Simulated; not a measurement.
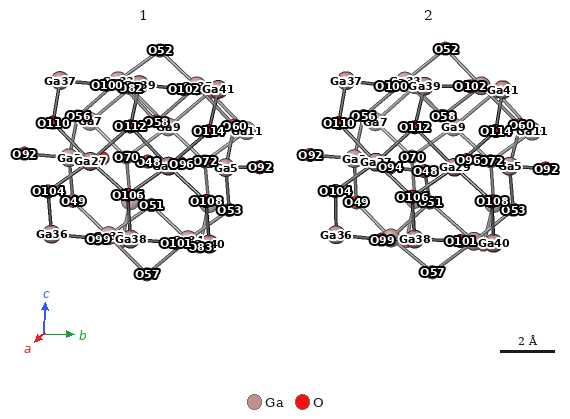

Two geometries of a defect cell of composition Ga₄₇O₇₃, drawn at one scale. One is the start of a relaxation, the other its converged end. The picture is a ball-and-stick view of the atoms within 5.0 Å of the atom that moves most (axes of the cell of the calculation (origin shifted)), seen slightly off an axis.

Level of theory: DFT, PBEsol, PAW, plane waves. Set-up: plane-wave cutoff 420 eV; k-point mesh 1 × 1 × 1; mesh shifted by (0.25, 0.25, 0.25); collinear spin; atoms relaxed in a fixed cell; force threshold 0.03 eV/Å; at most 80 steps.

Question: Which geometry has the lower energy?

Answer: Structure 2 is the relaxed one. The largest move is that of an O atom, 0.47 Å along [0 −1 −1]. By element the largest moves are O 0.47 Å, Ga 0.13 Å. The cell stays as it was. Some distances before and after: O–O 1.826 → 2.401 Å, O–O 1.865 → 1.389 Å, O–O 1.835 → 1.417 Å, Ga–O 1.949 → 2.245 Å. New bonds form, among them: O–O (1.83 → 1.42 Å), O–O (1.87 → 1.39 Å). Among the angles between lasting bonds that change: O–Ga–O 105.5° → 96.5°, Ga–O–Ga 92.8° → 100.2°, Ga–O–Ga 125.2° → 119.6°. After 13 geometry steps the energy has fallen by 3.202 eV per cell of the calculation. Largest force component: 2.6 eV/Å at the start, 0.018 eV/Å at the end. The program noted that the starting moments weren't kept.

The PBEsol relaxation behind this (120 atoms in its input) took 28 s of wall time on one NVIDIA GB200 GPU, with 8 threads of Arm Neoverse V2. Command: `dft run in.yaml --threads 8 --pin off --max-ram 118750MiB --runs-dir r --events-out ev --progress --plain --backend cuda --devices 0, --max-vram 170GiB`. The host was shared, and the program was a development build.
